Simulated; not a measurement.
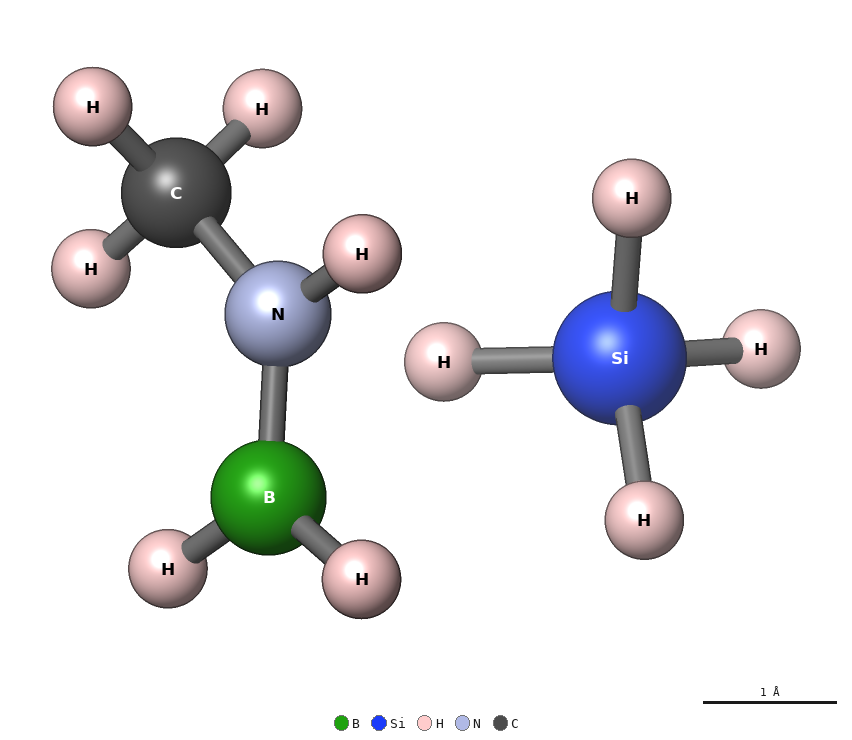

The computed structure is the end point of a PBE0-D4/def2-TZVP optimisation.

Identify the structure.

Formula CH10BNSi. Judged by distances it falls into 2 fragments: CH6BN, SiH4. The point group is C1. Coordination: 1 B trigonal planar; 1 Si tetrahedral; 1 N trigonal planar; 1 C tetrahedral.

Cost: the PBE0-D4/def2-TZVP run behind this (14 atoms in its input) took 3 min of wall time on 4 threads of Arm Neoverse V1. The host was shared with other jobs. The program was a development build.
